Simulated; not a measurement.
**Run report: GaH4ClO, molecular dynamics (part 1 of 4)**

GaH4ClO, computed with RHF/def2-SVP.

It belongs to a series of runs on one base structure; here: dynamics from the highest image of the converged band. Figures and captions count atoms from 1; the log counts them from 0 in places.

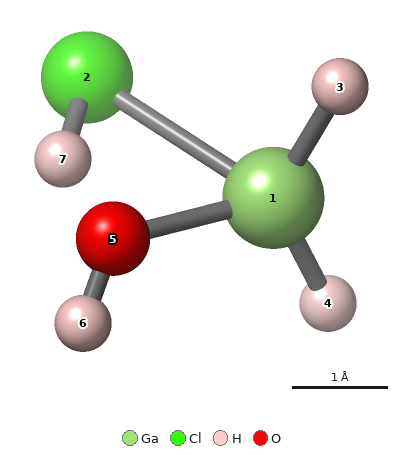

The structure as given in the input (ball-and-stick view, seen at a tilt; atoms are numbered from 1 in the order of the input). Sticks mark near contacts.

### The input
```yaml
crystal:
  periodic: [false, false, false]
  atoms:
    - { symbol: Ga, position_ang: [0.03156, -0.286464, -0.242924] }
    - { symbol: Cl, position_ang: [0.024732, -0.09804, 2.465235] }
    - { symbol: H, position_ang: [1.429104, 0.28121, -0.618103] }
    - { symbol: H, position_ang: [-1.397283, 0.107253, -0.733434] }
    - { symbol: O, position_ang: [0.10254, -1.995796, 0.535183] }
    - { symbol: H, position_ang: [-0.574761, -2.638189, 0.379171] }
    - { symbol: H, position_ang: [0.074807, -1.332972, 1.771373] }
basis:
  gaussian: { orbitals: def2-SVP }
hamiltonian:
  xc: hf
md:
  timestep: 0.5
  n_steps: 200
  ensemble: nve
  temperature: 300.0
  initial_velocities: maxwell_boltzmann
  seed: 9544
```

Command:
```bash
dft run input.yaml --threads 1 --pin off --max-ram 2048MiB --backend cpu --events-out ev --progress --plain --runs-dir out
```

### Log
```
Engine: dft, aarch64-unknown-linux-gnu
Functional definition: HF
  exchange = exact_x
  correlation = 0
866 factors; integrals over basis functions are off by at most 3.4e-4 eV
mean field evaluation 1: about -66924.2803 eV, gradient 3.2e1 eV
mean field evaluation 2: about -66924.2820 eV, gradient 3.2e1 eV
mean field evaluation 4: about -66926.4111 eV, gradient 2.4e0 eV
mean field evaluation 8: about -66926.4318 eV, gradient 9.9e-5 eV
mean field -66926.43177492 eV, -2459.5010033635 hartree, gradient 2.0e-5 eV, S^2 0.000000; 0 other end points of the search recorded, 0 dependent functions left out
the calculation of the forces begins
reference -66926.43177492 eV, -2459.5010033635 hartree; 30, 30 occupied and 54, 54 virtual orbitals, 866 factors
md step     0: t =     0.00 fs  T =   300.0 K  F+E_penalty+E_count = -66926.43177492 eV  E_kin = 0.193890 eV  conserved = -66926.23788492 eV  (27 SCF iters)
these checks for a lower state are left out or cut short: starts, cluster_reference, orbital_swaps, neighbouring_geometries, increment
866 factors; integrals over basis functions are off by at most 3.4e-4 eV
mean field evaluation 16: about -66926.4278 eV, gradient 6.6e-5 eV
mean field -66926.42782122 eV, -2459.5008580679 hartree, gradient 6.6e-5 eV, S^2 0.000000; 0 other end points of the search recorded, 0 dependent functions left out
the calculation of the forces begins
reference -66926.42782122 eV, -2459.5008580679 hartree; 30, 30 occupied and 54, 54 virtual orbitals, 866 factors
md step     1: t =     0.50 fs  T =   294.1 K  F+E_penalty+E_count = -66926.42782122 eV  E_kin = 0.190064 eV  conserved = -66926.23775707 eV  (23 SCF iters)
[... from here on the SCF iterations and repeated set-up lines of each step are left out, up to the last step ...]
md step     2: t =     1.00 fs  T =   278.5 K  F+E_penalty+E_count = -66926.41744638 eV  E_kin = 0.179967 eV  conserved = -66926.23747982 eV  (24 SCF iters)
md step     3: t =     1.50 fs  T =   259.5 K  F+E_penalty+E_count = -66926.40492524 eV  E_kin = 0.167725 eV  conserved = -66926.23719981 eV  (23 SCF iters)
md step     4: t =     2.00 fs  T =   243.9 K  F+E_penalty+E_count = -66926.39464192 eV  E_kin = 0.157608 eV  conserved = -66926.23703368 eV  (25 SCF iters)
md step     5: t =     2.50 fs  T =   235.5 K  F+E_penalty+E_count = -66926.38921914 eV  E_kin = 0.152182 eV  conserved = -66926.23703709 eV  (24 SCF iters)
md step     6: t =     3.00 fs  T =   234.3 K  F+E_penalty+E_count = -66926.38861149 eV  E_kin = 0.151414 eV  conserved = -66926.23719713 eV  (24 SCF iters)
md step     7: t =     3.50 fs  T =   236.6 K  F+E_penalty+E_count = -66926.39031948 eV  E_kin = 0.152886 eV  conserved = -66926.23743390 eV  (25 SCF iters)
md step     8: t =     4.00 fs  T =   236.8 K  F+E_penalty+E_count = -66926.39068774 eV  E_kin = 0.153071 eV  conserved = -66926.23761638 eV  (24 SCF iters)
md step     9: t =     4.50 fs  T =   231.1 K  F+E_penalty+E_count = -66926.38698055 eV  E_kin = 0.149369 eV  conserved = -66926.23761200 eV  (24 SCF iters)
md step    10: t =     5.00 fs  T =   219.7 K  F+E_penalty+E_count = -66926.37938562 eV  E_kin = 0.142007 eV  conserved = -66926.23737866 eV  (25 SCF iters)
md step    11: t =     5.50 fs  T =   208.1 K  F+E_penalty+E_count = -66926.37155027 eV  E_kin = 0.134511 eV  conserved = -66926.23703964 eV  (24 SCF iters)
md step    12: t =     6.00 fs  T =   203.9 K  F+E_penalty+E_count = -66926.36863157 eV  E_kin = 0.131797 eV  conserved = -66926.23683420 eV  (24 SCF iters)
md step    13: t =     6.50 fs  T =   211.6 K  F+E_penalty+E_count = -66926.37371428 eV  E_kin = 0.136789 eV  conserved = -66926.23692523 eV  (23 SCF iters)
md step    14: t =     7.00 fs  T =   229.3 K  F+E_penalty+E_count = -66926.38541706 eV  E_kin = 0.148173 eV  conserved = -66926.23724361 eV  (23 SCF iters)
md step    15: t =     7.50 fs  T =   249.7 K  F+E_penalty+E_count = -66926.39890308 eV  E_kin = 0.161352 eV  conserved = -66926.23755135 eV  (24 SCF iters)
md step    16: t =     8.00 fs  T =   265.8 K  F+E_penalty+E_count = -66926.40940690 eV  E_kin = 0.171760 eV  conserved = -66926.23764682 eV  (24 SCF iters)
md step    17: t =     8.50 fs  T =   275.2 K  F+E_penalty+E_count = -66926.41532281 eV  E_kin = 0.177831 eV  conserved = -66926.23749134 eV  (24 SCF iters)
md step    18: t =     9.00 fs  T =   281.2 K  F+E_penalty+E_count = -66926.41891597 eV  E_kin = 0.181736 eV  conserved = -66926.23718022 eV  (23 SCF iters)
md step    19: t =     9.50 fs  T =   291.0 K  F+E_penalty+E_count = -66926.42494702 eV  E_kin = 0.188098 eV  conserved = -66926.23684930 eV  (24 SCF iters)
md step    20: t =    10.00 fs  T =   312.5 K  F+E_penalty+E_count = -66926.43858027 eV  E_kin = 0.201977 eV  conserved = -66926.23660334 eV  (24 SCF iters)
md step    21: t =    10.50 fs  T =   351.6 K  F+E_penalty+E_count = -66926.46370424 eV  E_kin = 0.227213 eV  conserved = -66926.23649143 eV  (23 SCF iters)
md step    22: t =    11.00 fs  T =   411.0 K  F+E_penalty+E_count = -66926.50214377 eV  E_kin = 0.265637 eV  conserved = -66926.23650695 eV  (29 SCF iters)
md step    23: t =    11.50 fs  T =   490.8 K  F+E_penalty+E_count = -66926.55380872 eV  E_kin = 0.317207 eV  conserved = -66926.23660128 eV  (23 SCF iters)
md step    24: t =    12.00 fs  T =   589.2 K  F+E_penalty+E_count = -66926.61754574 eV  E_kin = 0.380820 eV  conserved = -66926.23672610 eV  (23 SCF iters)
md step    25: t =    12.50 fs  T =   704.2 K  F+E_penalty+E_count = -66926.69202946 eV  E_kin = 0.455117 eV  conserved = -66926.23691251 eV  (22 SCF iters)
md step    26: t =    13.00 fs  T =   832.5 K  F+E_penalty+E_count = -66926.77542616 eV  E_kin = 0.538048 eV  conserved = -66926.23737792 eV  (25 SCF iters)
md step    27: t =    13.50 fs  T =   965.3 K  F+E_penalty+E_count = -66926.86236655 eV  E_kin = 0.623855 eV  conserved = -66926.23851111 eV  (23 SCF iters)
md step    28: t =    14.00 fs  T =  1080.3 K  F+E_penalty+E_count = -66926.93871716 eV  E_kin = 0.698215 eV  conserved = -66926.24050219 eV  (23 SCF iters)
md step    29: t =    14.50 fs  T =  1140.8 K  F+E_penalty+E_count = -66926.97984771 eV  E_kin = 0.737282 eV  conserved = -66926.24256551 eV  (26 SCF iters)
md step    30: t =    15.00 fs  T =  1114.9 K  F+E_penalty+E_count = -66926.96310053 eV  E_kin = 0.720530 eV  conserved = -66926.24257069 eV  (25 SCF iters)
md step    31: t =    15.50 fs  T =  1018.5 K  F+E_penalty+E_count = -66926.89722146 eV  E_kin = 0.658245 eV  conserved = -66926.23897678 eV  (25 SCF iters)
md step    32: t =    16.00 fs  T =   935.4 K  F+E_penalty+E_count = -66926.83918905 eV  E_kin = 0.604576 eV  conserved = -66926.23461290 eV  (24 SCF iters)
md step    33: t =    16.50 fs  T =   953.8 K  F+E_penalty+E_count = -66926.85132846 eV  E_kin = 0.616411 eV  conserved = -66926.23491737 eV  (24 SCF iters)
md step    34: t =    17.00 fs  T =  1067.0 K  F+E_penalty+E_count = -66926.92919435 eV  E_kin = 0.689606 eV  conserved = -66926.23958796 eV  (25 SCF iters)
md step    35: t =    17.50 fs  T =  1179.8 K  F+E_penalty+E_count = -66927.00565990 eV  E_kin = 0.762511 eV  conserved = -66926.24314896 eV  (25 SCF iters)
md step    36: t =    18.00 fs  T =  1209.4 K  F+E_penalty+E_count = -66927.02473712 eV  E_kin = 0.781652 eV  conserved = -66926.24308538 eV  (25 SCF iters)
md step    37: t =    18.50 fs  T =  1145.6 K  F+E_penalty+E_count = -66926.98123099 eV  E_kin = 0.740375 eV  conserved = -66926.24085594 eV  (24 SCF iters)
md step    38: t =    19.00 fs  T =  1030.5 K  F+E_penalty+E_count = -66926.90441864 eV  E_kin = 0.666009 eV  conserved = -66926.23840924 eV  (25 SCF iters)
md step    39: t =    19.50 fs  T =   918.1 K  F+E_penalty+E_count = -66926.83004543 eV  E_kin = 0.593376 eV  conserved = -66926.23666967 eV  (24 SCF iters)
md step    40: t =    20.00 fs  T =   850.6 K  F+E_penalty+E_count = -66926.78539401 eV  E_kin = 0.549730 eV  conserved = -66926.23566401 eV  (25 SCF iters)
md step    41: t =    20.50 fs  T =   853.1 K  F+E_penalty+E_count = -66926.78664901 eV  E_kin = 0.551390 eV  conserved = -66926.23525880 eV  (26 SCF iters)
md step    42: t =    21.00 fs  T =   936.2 K  F+E_penalty+E_count = -66926.84044101 eV  E_kin = 0.605070 eV  conserved = -66926.23537111 eV  (25 SCF iters)
md step    43: t =    21.50 fs  T =  1096.4 K  F+E_penalty+E_count = -66926.94476538 eV  E_kin = 0.708604 eV  conserved = -66926.23616162 eV  (25 SCF iters)
md step    44: t =    22.00 fs  T =  1313.1 K  F+E_penalty+E_count = -66927.08664943 eV  E_kin = 0.848658 eV  conserved = -66926.23799186 eV  (24 SCF iters)
md step    45: t =    22.50 fs  T =  1541.7 K  F+E_penalty+E_count = -66927.23749558 eV  E_kin = 0.996428 eV  conserved = -66926.24106725 eV  (25 SCF iters)
md step    46: t =    23.00 fs  T =  1713.1 K  F+E_penalty+E_count = -66927.35184765 eV  E_kin = 1.107167 eV  conserved = -66926.24468016 eV  (28 SCF iters)
md step    47: t =    23.50 fs  T =  1755.1 K  F+E_penalty+E_count = -66927.38069338 eV  E_kin = 1.134330 eV  conserved = -66926.24636365 eV  (24 SCF iters)
md step    48: t =    24.00 fs  T =  1649.4 K  F+E_penalty+E_count = -66927.30896004 eV  E_kin = 1.065997 eV  conserved = -66926.24296349 eV  (24 SCF iters)
md step    49: t =    24.50 fs  T =  1487.9 K  F+E_penalty+E_count = -66927.19712369 eV  E_kin = 0.961605 eV  conserved = -66926.23551917 eV  (24 SCF iters)
md step    50: t =    25.00 fs  T =  1430.1 K  F+E_penalty+E_count = -66927.15649168 eV  E_kin = 0.924258 eV  conserved = -66926.23223390 eV  (23 SCF iters)
md step    51: t =    25.50 fs  T =  1542.3 K  F+E_penalty+E_count = -66927.23411124 eV  E_kin = 0.996797 eV  conserved = -66926.23731464 eV  (24 SCF iters)
md step    52: t =    26.00 fs  T =  1722.9 K  F+E_penalty+E_count = -66927.35727491 eV  E_kin = 1.113534 eV  conserved = -66926.24374048 eV  (25 SCF iters)
md step    53: t =    26.50 fs  T =  1827.2 K  F+E_penalty+E_count = -66927.42632029 eV  E_kin = 1.180911 eV  conserved = -66926.24540948 eV  (24 SCF iters)
md step    54: t =    27.00 fs  T =  1797.8 K  F+E_penalty+E_count = -66927.40514712 eV  E_kin = 1.161887 eV  conserved = -66926.24326039 eV  (25 SCF iters)
md step    55: t =    27.50 fs  T =  1666.4 K  F+E_penalty+E_count = -66927.31718715 eV  E_kin = 1.077023 eV  conserved = -66926.24016416 eV  (24 SCF iters)
md step    56: t =    28.00 fs  T =  1498.0 K  F+E_penalty+E_count = -66927.20576555 eV  E_kin = 0.968179 eV  conserved = -66926.23758611 eV  (25 SCF iters)
md step    57: t =    28.50 fs  T =  1352.6 K  F+E_penalty+E_count = -66927.11000390 eV  E_kin = 0.874208 eV  conserved = -66926.23579548 eV  (25 SCF iters)
md step    58: t =    29.00 fs  T =  1274.1 K  F+E_penalty+E_count = -66927.05820663 eV  E_kin = 0.823449 eV  conserved = -66926.23475750 eV  (24 SCF iters)
md step    59: t =    29.50 fs  T =  1287.8 K  F+E_penalty+E_count = -66927.06689752 eV  E_kin = 0.832330 eV  conserved = -66926.23456731 eV  (22 SCF iters)
md step    60: t =    30.00 fs  T =  1397.8 K  F+E_penalty+E_count = -66927.13884599 eV  E_kin = 0.903386 eV  conserved = -66926.23546029 eV  (22 SCF iters)
md step    61: t =    30.50 fs  T =  1581.3 K  F+E_penalty+E_count = -66927.25963686 eV  E_kin = 1.021979 eV  conserved = -66926.23765740 eV  (22 SCF iters)
md step    62: t =    31.00 fs  T =  1785.6 K  F+E_penalty+E_count = -66927.39515441 eV  E_kin = 1.154020 eV  conserved = -66926.24113451 eV  (22 SCF iters)
md step    63: t =    31.50 fs  T =  1932.5 K  F+E_penalty+E_count = -66927.49399178 eV  E_kin = 1.248951 eV  conserved = -66926.24504051 eV  (22 SCF iters)
md step    64: t =    32.00 fs  T =  1944.9 K  F+E_penalty+E_count = -66927.50372134 eV  E_kin = 1.257019 eV  conserved = -66926.24670258 eV  (22 SCF iters)
md step    65: t =    32.50 fs  T =  1810.8 K  F+E_penalty+E_count = -66927.41267422 eV  E_kin = 1.170304 eV  conserved = -66926.24237046 eV  (22 SCF iters)
md step    66: t =    33.00 fs  T =  1647.1 K  F+E_penalty+E_count = -66927.29805214 eV  E_kin = 1.064519 eV  conserved = -66926.23353303 eV  (22 SCF iters)
md step    67: t =    33.50 fs  T =  1641.3 K  F+E_penalty+E_count = -66927.29153018 eV  E_kin = 1.060789 eV  conserved = -66926.23074093 eV  (21 SCF iters)
md step    68: t =    34.00 fs  T =  1847.2 K  F+E_penalty+E_count = -66927.43221347 eV  E_kin = 1.193825 eV  conserved = -66926.23838864 eV  (21 SCF iters)
md step    69: t =    34.50 fs  T =  2110.2 K  F+E_penalty+E_count = -66927.61019262 eV  E_kin = 1.363829 eV  conserved = -66926.24636412 eV  (22 SCF iters)
md step    70: t =    35.00 fs  T =  2248.2 K  F+E_penalty+E_count = -66927.70062955 eV  E_kin = 1.453039 eV  conserved = -66926.24759014 eV  (22 SCF iters)
md step    71: t =    35.50 fs  T =  2207.7 K  F+E_penalty+E_count = -66927.67108057 eV  E_kin = 1.426857 eV  conserved = -66926.24422358 eV  (28 SCF iters)
md step    72: t =    36.00 fs  T =  2045.8 K  F+E_penalty+E_count = -66927.56227071 eV  E_kin = 1.322179 eV  conserved = -66926.24009181 eV  (23 SCF iters)
md step    73: t =    36.50 fs  T =  1851.1 K  F+E_penalty+E_count = -66927.43338588 eV  E_kin = 1.196380 eV  conserved = -66926.23700596 eV  (22 SCF iters)
md step    74: t =    37.00 fs  T =  1696.3 K  F+E_penalty+E_count = -66927.33158605 eV  E_kin = 1.096294 eV  conserved = -66926.23529194 eV  (23 SCF iters)
md step    75: t =    37.50 fs  T =  1623.7 K  F+E_penalty+E_count = -66927.28414927 eV  E_kin = 1.049377 eV  conserved = -66926.23477210 eV  (23 SCF iters)
md step    76: t =    38.00 fs  T =  1646.9 K  F+E_penalty+E_count = -66927.29967368 eV  E_kin = 1.064415 eV  conserved = -66926.23525898 eV  (23 SCF iters)
md step    77: t =    38.50 fs  T =  1754.1 K  F+E_penalty+E_count = -66927.37044235 eV  E_kin = 1.133701 eV  conserved = -66926.23674166 eV  (21 SCF iters)
md step    78: t =    39.00 fs  T =  1908.6 K  F+E_penalty+E_count = -66927.47290985 eV  E_kin = 1.233560 eV  conserved = -66926.23935013 eV  (22 SCF iters)
md step    79: t =    39.50 fs  T =  2048.9 K  F+E_penalty+E_count = -66927.56711202 eV  E_kin = 1.324172 eV  conserved = -66926.24294012 eV  (23 SCF iters)
md step    80: t =    40.00 fs  T =  2097.5 K  F+E_penalty+E_count = -66927.60173347 eV  E_kin = 1.355632 eV  conserved = -66926.24610197 eV  (22 SCF iters)
md step    81: t =    40.50 fs  T =  2001.4 K  F+E_penalty+E_count = -66927.53885901 eV  E_kin = 1.293490 eV  conserved = -66926.24536929 eV  (22 SCF iters)
md step    82: t =    41.00 fs  T =  1804.5 K  F+E_penalty+E_count = -66927.40441194 eV  E_kin = 1.166241 eV  conserved = -66926.23817132 eV  (22 SCF iters)
md step    83: t =    41.50 fs  T =  1676.3 K  F+E_penalty+E_count = -66927.31390463 eV  E_kin = 1.083407 eV  conserved = -66926.23049733 eV  (23 SCF iters)
md step    84: t =    42.00 fs  T =  1771.5 K  F+E_penalty+E_count = -66927.37791262 eV  E_kin = 1.144905 eV  conserved = -66926.23300730 eV  (23 SCF iters)
md step    85: t =    42.50 fs  T =  2038.4 K  F+E_penalty+E_count = -66927.56008678 eV  E_kin = 1.317419 eV  conserved = -66926.24266743 eV  (21 SCF iters)
md step    86: t =    43.00 fs  T =  2273.4 K  F+E_penalty+E_count = -66927.71739789 eV  E_kin = 1.469279 eV  conserved = -66926.24811863 eV  (22 SCF iters)
md step    87: t =    43.50 fs  T =  2336.4 K  F+E_penalty+E_count = -66927.75681141 eV  E_kin = 1.509988 eV  conserved = -66926.24682358 eV  (22 SCF iters)
md step    88: t =    44.00 fs  T =  2230.3 K  F+E_penalty+E_count = -66927.68414362 eV  E_kin = 1.441474 eV  conserved = -66926.24266936 eV  (22 SCF iters)
md step    89: t =    44.50 fs  T =  2036.7 K  F+E_penalty+E_count = -66927.55511380 eV  E_kin = 1.316299 eV  conserved = -66926.23881510 eV  (22 SCF iters)
md step    90: t =    45.00 fs  T =  1842.0 K  F+E_penalty+E_count = -66927.42680520 eV  E_kin = 1.190473 eV  conserved = -66926.23633218 eV  (22 SCF iters)
md step    91: t =    45.50 fs  T =  1706.2 K  F+E_penalty+E_count = -66927.33790798 eV  E_kin = 1.102685 eV  conserved = -66926.23522264 eV  (22 SCF iters)
md step    92: t =    46.00 fs  T =  1657.3 K  F+E_penalty+E_count = -66927.30636308 eV  E_kin = 1.071135 eV  conserved = -66926.23522784 eV  (22 SCF iters)
md step    93: t =    46.50 fs  T =  1695.9 K  F+E_penalty+E_count = -66927.33225930 eV  E_kin = 1.096043 eV  conserved = -66926.23621619 eV  (22 SCF iters)
md step    94: t =    47.00 fs  T =  1797.0 K  F+E_penalty+E_count = -66927.39971093 eV  E_kin = 1.161403 eV  conserved = -66926.23830746 eV  (22 SCF iters)
md step    95: t =    47.50 fs  T =  1909.6 K  F+E_penalty+E_count = -66927.47587315 eV  E_kin = 1.234203 eV  conserved = -66926.24167008 eV  (22 SCF iters)
md step    96: t =    48.00 fs  T =  1957.3 K  F+E_penalty+E_count = -66927.51069065 eV  E_kin = 1.264973 eV  conserved = -66926.24571793 eV  (22 SCF iters)
md step    97: t =    48.50 fs  T =  1859.9 K  F+E_penalty+E_count = -66927.44980092 eV  E_kin = 1.202077 eV  conserved = -66926.24772363 eV  (28 SCF iters)
md step    98: t =    49.00 fs  T =  1601.3 K  F+E_penalty+E_count = -66927.27812142 eV  E_kin = 1.034890 eV  conserved = -66926.24323122 eV  (22 SCF iters)
md step    99: t =    49.50 fs  T =  1307.3 K  F+E_penalty+E_count = -66927.07813167 eV  E_kin = 0.844908 eV  conserved = -66926.23322386 eV  (22 SCF iters)
md step   100: t =    50.00 fs  T =  1191.7 K  F+E_penalty+E_count = -66926.99986743 eV  E_kin = 0.770164 eV  conserved = -66926.22970358 eV  (22 SCF iters)
md step   101: t =    50.50 fs  T =  1322.5 K  F+E_penalty+E_count = -66927.09285256 eV  E_kin = 0.854708 eV  conserved = -66926.23814425 eV  (21 SCF iters)
md step   102: t =    51.00 fs  T =  1530.8 K  F+E_penalty+E_count = -66927.23603202 eV  E_kin = 0.989350 eV  conserved = -66926.24668243 eV  (22 SCF iters)
md step   103: t =    51.50 fs  T =  1620.8 K  F+E_penalty+E_count = -66927.29484009 eV  E_kin = 1.047502 eV  conserved = -66926.24733800 eV  (22 SCF iters)
md step   104: t =    52.00 fs  T =  1546.8 K  F+E_penalty+E_count = -66927.24297971 eV  E_kin = 0.999724 eV  conserved = -66926.24325559 eV  (22 SCF iters)
md step   105: t =    52.50 fs  T =  1379.7 K  F+E_penalty+E_count = -66927.13083661 eV  E_kin = 0.891674 eV  conserved = -66926.23916293 eV  (23 SCF iters)
md step   106: t =    53.00 fs  T =  1207.1 K  F+E_penalty+E_count = -66927.01702206 eV  E_kin = 0.780164 eV  conserved = -66926.23685816 eV  (23 SCF iters)
md step   107: t =    53.50 fs  T =  1084.9 K  F+E_penalty+E_count = -66926.93722367 eV  E_kin = 0.701195 eV  conserved = -66926.23602874 eV  (23 SCF iters)
md step   108: t =    54.00 fs  T =  1035.6 K  F+E_penalty+E_count = -66926.90527041 eV  E_kin = 0.669316 eV  conserved = -66926.23595396 eV  (23 SCF iters)
```

The run behind this (7 atoms in its input) took 5.5 min of wall time on one thread of Arm Neoverse V1, with a peak memory of 0.16 GiB. The host was shared, and the program was a development build.
